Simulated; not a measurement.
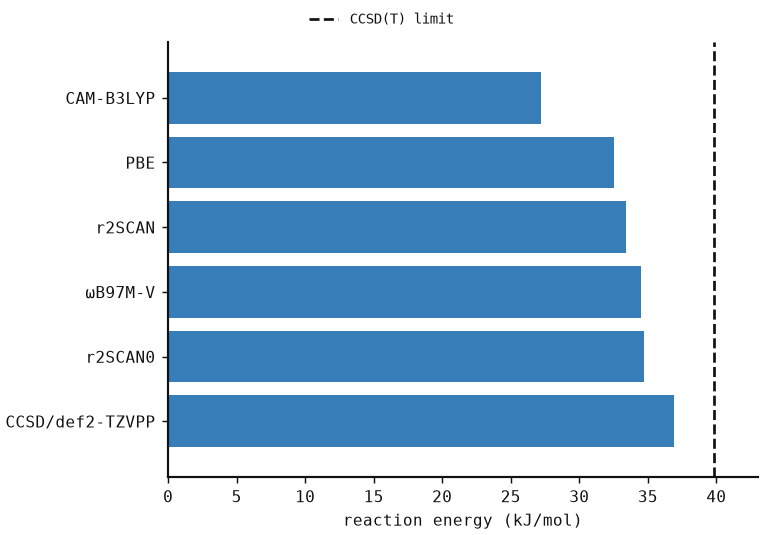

Electronic reaction energy of C₃H₇ClMg (C[CH](C)[Mg][Cl]) + SiH₂O (O[SiH]) [singlet] → CH₄OSi (CO[SiH]) [singlet] + C₂H₅ClMg (C[CH2][Mg][Cl]) (SMILES in brackets) at several levels (functionals in def2-TZVPP unless a basis is named), isolated molecules at PBE0-D4 triple-zeta geometries, minima by their frequencies, no zero-point or thermal terms. The line is frozen-core CCSD(T) at the basis limit (MP2 extrapolated from triple and quadruple zeta, plus CCSD(T) less MP2 in a smaller set). No dispersion term is added to CAM-B3LYP, PBE, r2SCAN and r2SCAN0. The distance of CCSD/def2-TZVPP to the limit includes basis error.

Question: What range do the values span, the line included?

Answer: From 27.2 kJ/mol (CAM-B3LYP) to 39.8 kJ/mol (CCSD(T) limit).

Question: Which level comes closest to the line (CCSD(T) limit), and which misses most?

Answer: Closest CCSD/def2-TZVPP (36.9 kJ/mol), against 39.8 kJ/mol; farthest CAM-B3LYP (27.2 kJ/mol).

Known limits of this run: outer-core shells are correlated without core-valence functions, which makes the correlated values less sure; one conformer of each flexible molecule.
